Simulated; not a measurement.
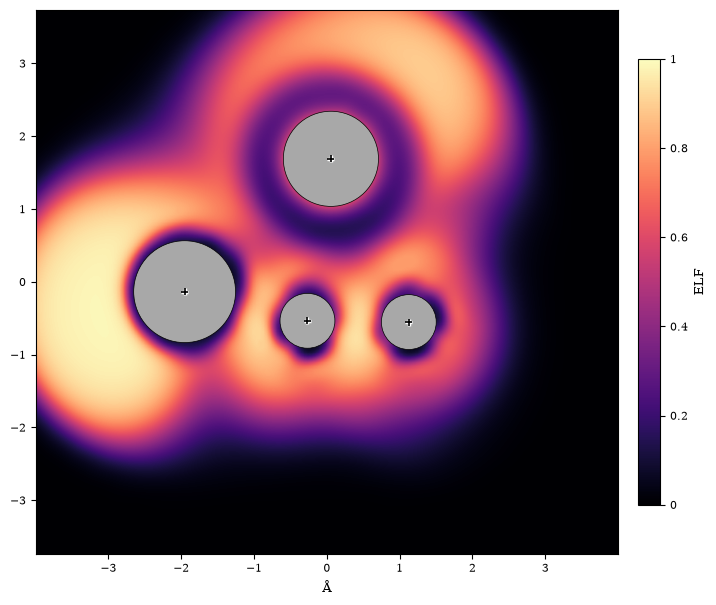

The ELF on a plane through atoms (crosses mark nuclei in the plane; grey discs cover the cores).

Theory: isolated molecule in a Gaussian basis; Kohn-Sham density functional theory, functional PBE0.

Candidates:
A. CH4O2Se
B. CH5Ga (triplet)
C. C2H2SiSn

Q: Which candidate gave the map?

A: Candidate C: C2H2SiSn on the plane of atoms C2, C1 and Sn4, which holds C, Si and Sn. C–C (1.39 Å): the ELF peaks at about 0.95 between the atoms; a covalent bond. C–Si (1.73 Å): the ELF peaks at about 0.90 between the atoms, as expected for localised, covalent bonding.

Cost: 3 timed runs behind this (inputs of 6 to 8 atoms) needed 6 to 7.5 s of wall time each, on 1 to 2 threads of Arm Neoverse V1. The hosts were shared, and the program was a development build.
